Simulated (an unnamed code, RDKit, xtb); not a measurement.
# C4H7F3Se: ranking a sample of isomers

A sample of isomers of C4H7F3Se is drawn. Aim: find which of them has the lowest free energy at 298.15 K, then its properties. The sample is small against all isomers, and the most stable one of this formula need not be in it.

Plan: many cheap relaxations first (GFN2-xTB), then density-functional screening, relaxation at r2SCAN-D4/def2-SVP, vibrations (at GFN2-xTB) and a final energy. The numbers are computed, not measured.

## (1) Candidates

Isomers were taken from a list of plausible structures; this is a sample, not all of them. That gives 12 candidates.

```
label                  SMILES     spin
 c169           FC[Se]CCC(F)F  singlet
 c298         CCC[Se]C(F)(F)F  singlet
 c333           FCCC[Se]C(F)F  singlet
 c412     CC[Se][C@H](F)C(F)F  singlet
 c418  CC[C@H]([SeH])C(F)(F)F  singlet
 c471         CC(F)(F)C[Se]CF  singlet
 c473     C[C@H](F)[Se]CC(F)F  singlet
 c668        FCC(F)(F)CC[SeH]  singlet
 c761  C[C@H](C[SeH])C(F)(F)F  singlet
 c807   C[Se][C@H](C)C(F)(F)F  singlet
 c831         C[Se]CC(F)(F)CF  singlet
 c834         CC[Se]CC(F)(F)F  singlet
```

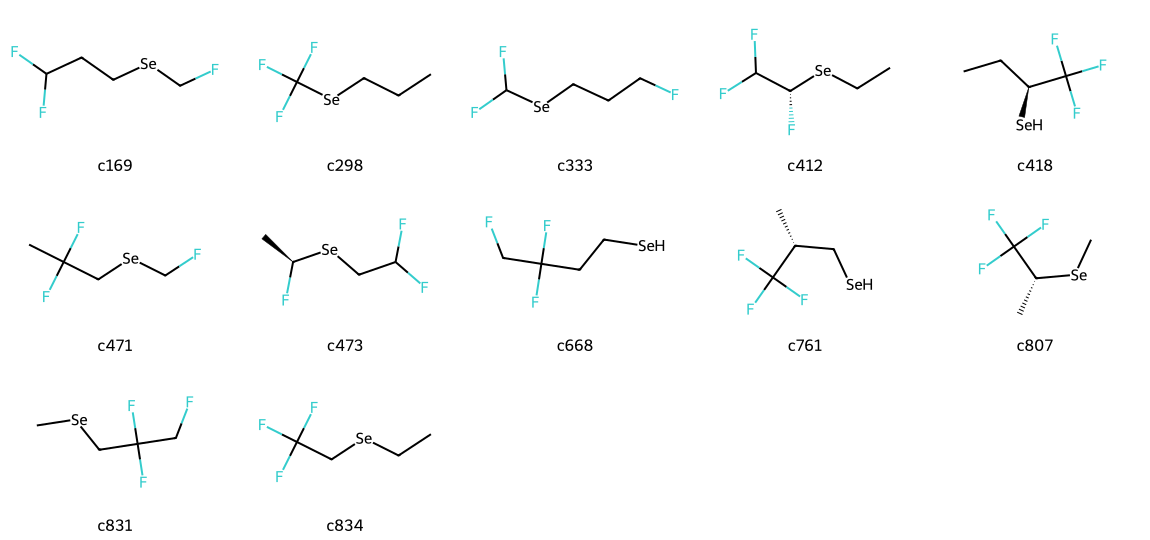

Structural formulas of the candidates.

Candidates are built by distance geometry, with a force field where one applies, in up to four conformers (letters a to d).

## (2) First filter: tight binding

All 45 starts are relaxed the same way. One of them, c761b (taken from a list of plausible isomers, embedded by distance geometry and UFF), in full:

Input file start.xyz:

```xyz
15
c761b
C      1.102204    -0.664437     1.174769
C     -0.049010     0.204409     1.579370
C      0.352546     1.670041     1.592074
C     -0.669569    -0.272805     2.931306
F      0.264121    -0.066004     3.912139
F     -1.817633     0.427395     3.208766
F     -1.011264    -1.616065     2.889622
Se    -1.149441     2.914174     1.521960
H      1.487222    -0.377731     0.153264
H      1.956505    -0.550312     1.889766
H      0.795524    -1.739816     1.104926
H     -0.867035     0.047274     0.796616
H      0.958082     1.961418     0.665026
H      0.988880     1.915957     2.460792
H     -1.204895     3.003464     3.117633
```

On the command line:

```sh
$ xtb start.xyz --gfn 2 --opt
```

What it wrote, cut to the lines that bear on the results:

```text
* xtb version 6.7.1
[...]
          :  # basis functions                  45          :
[...]
          :  # electrons                        50          :
[...]
          :  Hamiltonian                  GFN2-xTB          :
[...]
          :  net charge                          0          :
          :  unpaired electrons                  0          :
[...]
   *** convergence criteria satisfied after 11 iterations ***
[...]
   *** GEOMETRY OPTIMIZATION CONVERGED AFTER 16 ITERATIONS ***
[...]
   *** convergence criteria satisfied after 3 iterations ***
[...]
         ::                     SUMMARY                     ::
         :::::::::::::::::::::::::::::::::::::::::::::::::::::
         :: total energy             -29.517948148854 Eh    ::
         :: gradient norm              0.000892832050 Eh/a0 ::
         :: HOMO-LUMO gap              4.118335165887 eV    ::
         ::.................................................::
         :: SCC energy               -29.702818770298 Eh    ::
         :: -> isotropic ES            0.044976052504 Eh    ::
         :: -> anisotropic ES          0.000754030006 Eh    ::
         :: -> anisotropic XC         -0.011533520841 Eh    ::
         :: -> dispersion             -0.010606870946 Eh    ::
         :: repulsion energy           0.184870621443 Eh    ::
         :: add. restraining           0.000000000000 Eh    ::
         :: total charge              -0.000000000000 e     ::
         :::::::::::::::::::::::::::::::::::::::::::::::::::::
[...]
        25        2.0000           -0.3839325             -10.4473 (HOMO)
        26                         -0.2325865              -6.3290 (LUMO)
[...]
     #   Z          covCN         q      C6AA      α(0)
     1   6          3.757    -0.116    22.766     6.803
     2   6          3.868    -0.034    21.135     6.537
     3   6          3.794    -0.027    21.056     6.534
     4   6          3.336     0.483    17.324     6.592
     5   9          0.791    -0.208    11.316     3.974
     6   9          0.791    -0.200    11.237     3.960
     7   9          0.791    -0.205    11.283     3.968
     8  34          1.906    -0.253   244.343    27.238
     9   1          0.925     0.060     2.195     2.317
    10   1          0.925     0.060     2.200     2.320
    11   1          0.925     0.065     2.142     2.289
    12   1          0.924     0.076     2.022     2.224
    13   1          0.925     0.072     2.068     2.249
    14   1          0.925     0.066     2.127     2.281
[...]
     #   Z sym  total        # sym  WBO       # sym  WBO       # sym  WBO
 ---------------------------------------------------------------------------
     1   6      3.987 --     2      0.998    10      0.985     9      0.984
                            11      0.981
     2   6      3.982 --     3      1.001     1      0.998    12      0.958
                             4      0.948
     3   6      3.983 --     8      1.022     2      1.001    14      0.964
                            13      0.958
     4   6      3.822 --     7      0.952     2      0.948     5      0.947
                             6      0.944
     5   9      1.072 --     4      0.947
     6   9      1.091 --     4      0.944
     7   9      1.075 --     4      0.952
     8  34      2.083 --     3      1.022    15      0.960
     9   1      0.996 --     1      0.984
[...]
molecular dipole:
                 x           y           z       tot (Debye)
 q only:        0.706      -0.100      -0.633
   full:        0.871      -0.316      -0.601       2.808
molecular quadrupole (traceless):
[...]
          | TOTAL ENERGY              -29.517948148854 Eh   |
          | GRADIENT NORM               0.000892832050 Eh/α |
          | HOMO-LUMO GAP               4.118335165887 eV   |
           -------------------------------------------------
[...]
```

## (3) The minima found

45 of the 45 relaxations converged. 45 distinct structures remain, the lowest 22 here:

```
label  start            SMILES after     spin  energy (kcal/mol)
c761b  drawn  C[C@H](C[SeH])C(F)(F)F  singlet                0.0
c761a  drawn  C[C@H](C[SeH])C(F)(F)F  singlet                0.7
c761c  drawn  C[C@H](C[SeH])C(F)(F)F  singlet                0.9
c418a  drawn  CC[C@H]([SeH])C(F)(F)F  singlet                0.9
c418c  drawn  CC[C@H]([SeH])C(F)(F)F  singlet                2.1
c418b  drawn  CC[C@H]([SeH])C(F)(F)F  singlet                2.2
c807b  drawn   C[Se][C@H](C)C(F)(F)F  singlet                3.3
c807c  drawn   C[Se][C@H](C)C(F)(F)F  singlet                3.4
c807d  drawn   C[Se][C@H](C)C(F)(F)F  singlet                3.4
c807a  drawn   C[Se][C@H](C)C(F)(F)F  singlet                3.7
c298d  drawn         CCC[Se]C(F)(F)F  singlet                5.1
c298b  drawn         CCC[Se]C(F)(F)F  singlet                5.2
c834c  drawn         CC[Se]CC(F)(F)F  singlet                5.2
c298c  drawn         CCC[Se]C(F)(F)F  singlet                5.3
c834b  drawn         CC[Se]CC(F)(F)F  singlet                5.8
c834a  drawn         CC[Se]CC(F)(F)F  singlet                6.0
c298a  drawn         CCC[Se]C(F)(F)F  singlet                6.0
c471d  drawn         CC(F)(F)C[Se]CF  singlet                8.7
c668a  drawn        FCC(F)(F)CC[SeH]  singlet                8.9
c471a  drawn         CC(F)(F)C[Se]CF  singlet                9.0
c668b  drawn        FCC(F)(F)CC[SeH]  singlet               10.3
c473d  drawn     C[C@H](F)[Se]CC(F)F  singlet               10.7
```

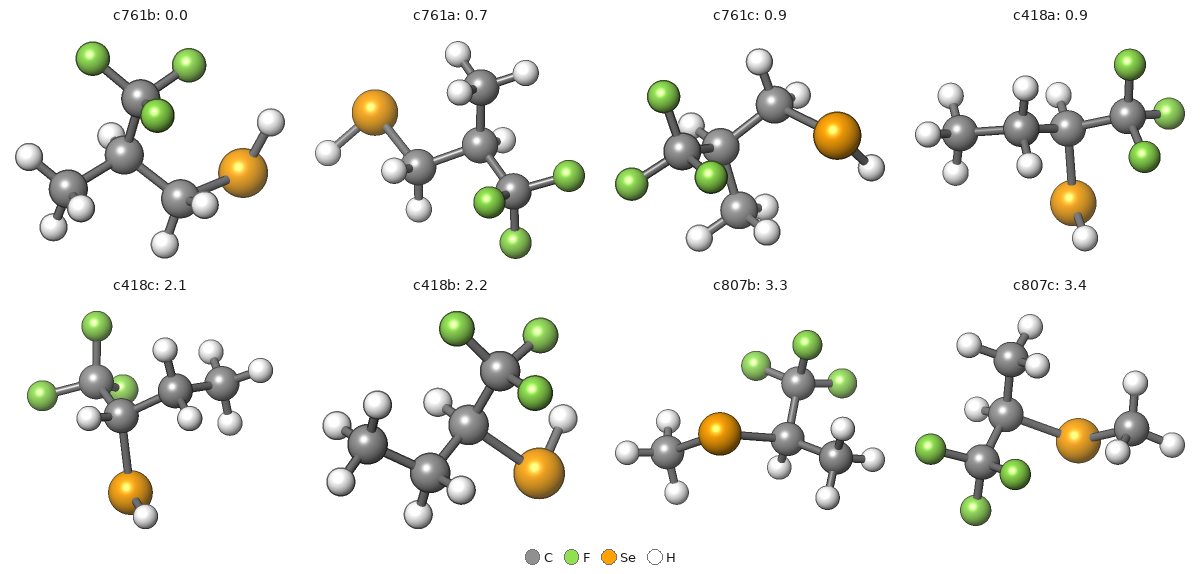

The 8 lowest minima that did not fall apart, with their GFN2-xTB energies in kcal/mol.

## (4) Second filter: single points

A choice of the minima (the low ones first, few conformers of a pattern, up to a cap) and the lowest that fell apart get a single point at r2SCAN-D4/def2-SVP on the tight-binding geometry, and one at HF/STO-3G for comparison. The lowest singlets are also tried as triplets at the same geometry (label ending in t). Within 30 kcal/mol but not screened, among others: c761c, c418b, c807d, c807a, c298c, c834a, c298a, c471b, c668c, c471c and 19 more. The first, c761b:

Input file input.yaml:

```yaml
crystal:
  periodic: [false, false, false]
  atoms:
    - {symbol: C, position_ang: [1.086955, -0.684715, 1.134021]}
    - {symbol: C, position_ang: [-0.061087, 0.229746, 1.562903]}
    - {symbol: C, position_ang: [0.397858, 1.683964, 1.644075]}
    - {symbol: C, position_ang: [-0.581917, -0.239908, 2.914127]}
    - {symbol: F, position_ang: [0.355699, -0.180553, 3.873480]}
    - {symbol: F, position_ang: [-1.614259, 0.497974, 3.357733]}
    - {symbol: F, position_ang: [-1.014209, -1.506882, 2.879079]}
    - {symbol: Se, position_ang: [-1.050838, 3.019329, 1.511362]}
    - {symbol: H, position_ang: [1.422330, -0.413949, 0.136874]}
    - {symbol: H, position_ang: [1.923316, -0.590775, 1.823522]}
    - {symbol: H, position_ang: [0.761182, -1.722218, 1.120492]}
    - {symbol: H, position_ang: [-0.894916, 0.136628, 0.858316]}
    - {symbol: H, position_ang: [1.037270, 1.908702, 0.788651]}
    - {symbol: H, position_ang: [0.959251, 1.875447, 2.559107]}
    - {symbol: H, position_ang: [-1.590396, 2.844171, 2.834287]}
basis:
  gaussian:
    orbitals: def2-SVP
hamiltonian:
  xc: r2scan
  dispersion: d4
scf:
  lower_state_search: "off"
```

On the command line:

```sh
$ dft run input.yaml --threads 4 --pin off --max-ram 7830MiB --events-out events.jsonl --progress --plain --runs-dir runs
```

What it wrote, cut to the lines that bear on the results:

```text
Warning: RAYON_NUM_THREADS=4 ignored (pool sized by the plan → 4); use --threads N
Functional definition: r2SCAN
  name "r2SCAN"
[...]
1828 factors; their error is unknown
[...]
mean field -77739.56572993 eV, -2856.8763468046 hartree, gradient 4.5e-6 eV, S^2 0.000000; 0 other end points of the search recorded, 0 dependent functions left out
reference -77739.56573905 eV, -2856.8763471398 hartree; 46, 46 occupied and 119, 119 virtual orbitals, 1828 factors
Total energy: -77739.66572138 eV, -2856.8800214226 hartree
Checks for a lower state left out: stability, starts, cluster_reference, orbital_swaps, neighbouring_geometries, increment
```

Run time: 3.3 s. Hardware: 4 threads of Arm Neoverse V1, shared host; peak memory 0.25 GiB.

Relative energies in kcal/mol, each column from its lowest structure that stays in one piece:

```
 label                  SMILES     spin  GFN2-xTB  HF/STO-3G  r2SCAN-D4/def2-SVP
 c761a  C[C@H](C[SeH])C(F)(F)F  singlet       0.7        2.5                 0.0
 c761b  C[C@H](C[SeH])C(F)(F)F  singlet       0.0        3.2                 0.1
 c418a  CC[C@H]([SeH])C(F)(F)F  singlet       0.9        3.6                 1.4
 c807b   C[Se][C@H](C)C(F)(F)F  singlet       3.3        0.0                 2.1
 c807c   C[Se][C@H](C)C(F)(F)F  singlet       3.4        0.7                 2.2
 c418c  CC[C@H]([SeH])C(F)(F)F  singlet       2.1        6.2                 3.1
 c834c         CC[Se]CC(F)(F)F  singlet       5.2        0.4                 3.5
 c834b         CC[Se]CC(F)(F)F  singlet       5.8        0.2                 3.8
 c298d         CCC[Se]C(F)(F)F  singlet       5.1        0.4                10.4
 c298b         CCC[Se]C(F)(F)F  singlet       5.2        1.5                11.7
 c668a        FCC(F)(F)CC[SeH]  singlet       8.9       16.1                15.8
 c831d         C[Se]CC(F)(F)CF  singlet      11.0       13.2                17.3
 c473d     C[C@H](F)[Se]CC(F)F  singlet      10.7       14.0                17.8
 c471d         CC(F)(F)C[Se]CF  singlet       8.7       13.0                18.1
 c668b        FCC(F)(F)CC[SeH]  singlet      10.3       19.0                18.5
 c471a         CC(F)(F)C[Se]CF  singlet       9.0       12.4                18.9
c761at  C[C@H](C[SeH])C(F)(F)F  triplet         –          –               105.0
c418at  CC[C@H]([SeH])C(F)(F)F  triplet         –          –               107.6
```

## (5) Relaxing the best candidates

6 candidates are relaxed at r2SCAN-D4/def2-SVP (chosen among the lowest in one piece, one conformer a pattern). The first, c761a:

Input file input.yaml:

```yaml
crystal:
  periodic: [false, false, false]
  atoms:
    - {symbol: C, position_ang: [-2.092685, 0.360537, 1.362718]}
    - {symbol: C, position_ang: [-0.783180, -0.200509, 0.815729]}
    - {symbol: C, position_ang: [-0.625848, -1.690270, 1.094395]}
    - {symbol: C, position_ang: [0.391290, 0.538989, 1.448642]}
    - {symbol: F, position_ang: [0.342744, 1.858776, 1.221707]}
    - {symbol: F, position_ang: [0.441049, 0.380540, 2.779765]}
    - {symbol: F, position_ang: [1.574601, 0.117009, 0.973453]}
    - {symbol: Se, position_ang: [-2.019216, -2.726070, 0.139526]}
    - {symbol: H, position_ang: [-2.148358, 0.212236, 2.439286]}
    - {symbol: H, position_ang: [-2.931621, -0.154378, 0.895670]}
    - {symbol: H, position_ang: [-2.175006, 1.423169, 1.148100]}
    - {symbol: H, position_ang: [-0.717747, -0.017005, -0.263225]}
    - {symbol: H, position_ang: [-0.725709, -1.896018, 2.161427]}
    - {symbol: H, position_ang: [0.339941, -2.050702, 0.737382]}
    - {symbol: H, position_ang: [-1.366540, -3.997815, 0.343543]}
basis:
  gaussian: {orbitals: def2-SVP}
hamiltonian: {xc: r2scan, dispersion: d4}
scf: {lower_state_search: off}
relax: {f_tol: 0.006}
```

On the command line:

```sh
$ dft run input.yaml --threads 4 --pin off --max-ram 7830MiB --events-out events.jsonl --progress --plain --runs-dir runs
```

What it wrote, cut to the lines that bear on the results:

```text
Warning: RAYON_NUM_THREADS=4 ignored (pool sized by the plan → 4); use --threads N
[...]
Functional definition: r2SCAN
  name "r2SCAN"
[...]
1828 factors; their error is unknown
[...]
mean field -77739.57390454 eV, -2856.8766472159 hartree, gradient 7.1e-6 eV, S^2 0.000000; 0 other end points of the search recorded, 0 dependent functions left out
[...]
reference -77739.57391346 eV, -2856.8766475440 hartree; 46, 46 occupied and 119, 119 virtual orbitals, 1828 factors
relax step   1: F+E_penalty+E_count = -77739.67165771 eV  Δ(F+E_penalty+E_count) = +0.000e0 eV  max|allowed force component| = 5.932e-1 eV/Å  Δτ_max = 0.0000 Å  (19 SCF iters, accepted)
[...]
relax step   4: F+E_penalty+E_count = -77739.70617347 eV  Δ(F+E_penalty+E_count) = -6.829e-4 eV  max|allowed force component| = 2.232e-2 eV/Å  Δτ_max = 0.0132 Å  (21 SCF iters, accepted)
[...]
Atom 6 at     1.566709     0.077435     0.971104 Å, force     0.000606    -0.000262    -0.000298 eV/Å
Atom 7 at    -2.051822    -2.727694     0.208651 Å, force    -0.000524     0.002288     0.000368 eV/Å
Atom 8 at    -2.194357     0.206047     2.445699 Å, force     0.000511    -0.001508    -0.000161 eV/Å
Atom 9 at    -2.957957    -0.106099     0.865565 Å, force    -0.000164    -0.001714    -0.001009 eV/Å
Atom 10 at    -2.153854     1.451352     1.167061 Å, force    -0.000594    -0.000724    -0.000710 eV/Å
Atom 11 at    -0.708028    -0.037848    -0.247388 Å, force    -0.000723    -0.002157     0.000268 eV/Å
Atom 12 at    -0.677436    -1.899908     2.199607 Å, force     0.000561    -0.000316     0.000326 eV/Å
Atom 13 at     0.336192    -2.062740     0.733712 Å, force    -0.000060     0.000003     0.000387 eV/Å
Atom 14 at    -1.302143    -3.991649     0.235922 Å, force     0.000438    -0.001332    -0.000056 eV/Å
Dipole moment:    -0.105098    -0.168700    -0.039118 e Å
Checks for a lower state left out: stability, starts, cluster_reference, orbital_swaps, neighbouring_geometries, increment
```

It took 47 s on 4 threads of Arm Neoverse V1, shared host; peak memory 0.25 GiB.

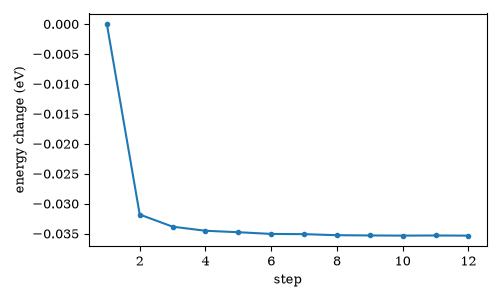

Energy along the run, all evaluated steps.

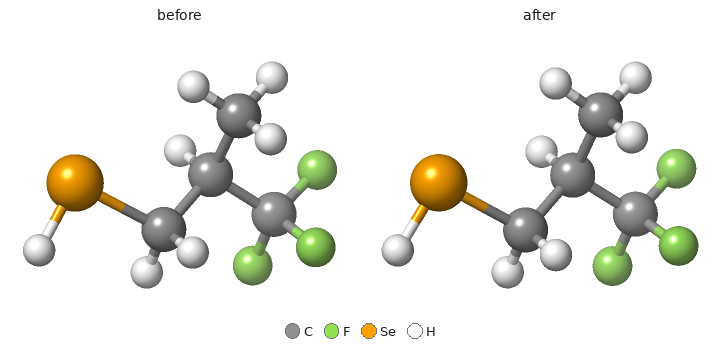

Before and after, at one scale.

After the run. Bond lengths: C1–C2 1.527 Å, C2–C3 1.528 Å, C2–C4 1.519 Å, C4–F5 1.344 Å, C4–F6 1.347 Å, C4–F7 1.346 Å, C3–Se8 1.974 Å, C1–H9 1.101 Å, C1–H10 1.100 Å, C1–H11 1.099 Å, C2–H12 1.105 Å, C3–H13 1.101 Å, C3–H14 1.098 Å, Se8–H15 1.470 Å. Some angles: C1–C2–C3 113.5°, C1–C2–C4 110.2°, C3–C2–C4 109.1°, C2–C3–Se8 110.4°, C2–C4–F5 111.5°, C2–C4–F6 111.8°, C2–C4–F7 111.7°, F5–C4–F6 107.3°, F5–C4–F7 107.2°, F6–C4–F7 107.2°.

## (6) Ranking at r2SCAN-D4/def2-SVP

```
label     spin  r2SCAN-D4/def2-SVP (kcal/mol)  r2SCAN-D4/def2-SVP, relaxed (kcal/mol)   time
c761a  singlet                            0.0                                     0.0   47 s
c418a  singlet                            1.4                                     0.7   31 s
c807b  singlet                            2.1                                     1.7   46 s
c834c  singlet                            3.5                                     2.9   86 s
c298d  singlet                           10.4                                    10.2  2 min
c668a  singlet                           15.8                                    15.1   39 s
```

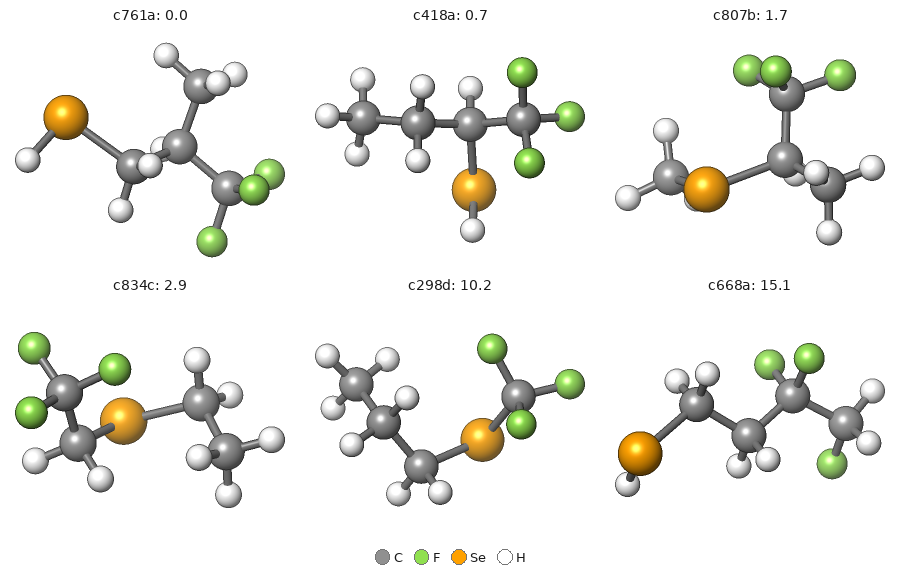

The relaxed structures, with energies at r2SCAN-D4/def2-SVP in kcal/mol.

## (7) Vibrations and thermal terms

The lowest few in one piece go on as finalists (c668a drops out). In this search the thermal terms come from GFN2-xTB at its own nearest minimum. The first, c761a:

Input file start.xyz:

```xyz
15
c761a
C     -2.099372     0.370737     1.361003
C     -0.785895    -0.210374     0.841307
C     -0.628425    -1.704602     1.117317
C      0.392751     0.534832     1.444897
F      0.337568     1.848934     1.167733
F      0.429785     0.410065     2.785927
F      1.566709     0.077435     0.971104
Se    -2.051822    -2.727694     0.208651
H     -2.194357     0.206047     2.445699
H     -2.957957    -0.106099     0.865565
H     -2.153854     1.451352     1.167061
H     -0.708028    -0.037848    -0.247388
H     -0.677436    -1.899908     2.199607
H      0.336192    -2.062740     0.733712
H     -1.302143    -3.991649     0.235922
```

On the command line:

```sh
$ xtb start.xyz --gfn 2 --ohess tight
```

What it wrote, cut to the lines that bear on the results:

```text
* xtb version 6.7.1
[...]
          :  # basis functions                  45          :
[...]
          :  # electrons                        50          :
[...]
          :  Hamiltonian                  GFN2-xTB          :
[...]
          :  net charge                          0          :
          :  unpaired electrons                  0          :
[...]
   *** convergence criteria satisfied after 11 iterations ***
[...]
   *** GEOMETRY OPTIMIZATION CONVERGED AFTER 9 ITERATIONS ***
[...]
   *** convergence criteria satisfied after 3 iterations ***
[...]
         ::                     SUMMARY                     ::
         :::::::::::::::::::::::::::::::::::::::::::::::::::::
         :: total energy             -29.516896349049 Eh    ::
         :: gradient norm              0.000175261632 Eh/a0 ::
         :: HOMO-LUMO gap              3.952114373518 eV    ::
         ::.................................................::
         :: SCC energy               -29.701237766764 Eh    ::
         :: -> isotropic ES            0.044966083844 Eh    ::
         :: -> anisotropic ES          0.000296572356 Eh    ::
         :: -> anisotropic XC         -0.011767722134 Eh    ::
         :: -> dispersion             -0.010447504234 Eh    ::
         :: repulsion energy           0.184341417715 Eh    ::
         :: add. restraining           0.000000000000 Eh    ::
         :: total charge               0.000000000000 e     ::
         :::::::::::::::::::::::::::::::::::::::::::::::::::::
[...]
        25        2.0000           -0.3867798             -10.5248 (HOMO)
        26                         -0.2415422              -6.5727 (LUMO)
[...]
molecular dipole:
                 x           y           z       tot (Debye)
 q only:       -0.571      -0.572      -0.114
   full:       -0.296      -0.467      -0.019       1.407
molecular quadrupole (traceless):
[...]
          | TOTAL ENERGY              -29.516896349050 Eh   |
          | TOTAL ENTHALPY            -29.403682500525 Eh   |
          | TOTAL FREE ENERGY         -29.450894585122 Eh   |
          | GRADIENT NORM               0.000175250303 Eh/α |
[...]
```

## (8) Thermal terms of the finalists

As xtb prints them, at 298.15 K, with its own treatment of low modes:

```
label                  SMILES     spin  lowest mode (cm⁻¹)  zero-point (kcal/mol)  G − E (kcal/mol)
c761a  C[C@H](C[SeH])C(F)(F)F  singlet                  59                   64.3              41.4
c418a  CC[C@H]([SeH])C(F)(F)F  singlet                  55                   64.4              41.8
c807b   C[Se][C@H](C)C(F)(F)F  singlet                  44                   65.3              42.5
c834c         CC[Se]CC(F)(F)F  singlet                  17                   65.7              42.8
c298d         CCC[Se]C(F)(F)F  singlet                  14                   66.2              43.4
```

(Continued in part 2 of 2.)
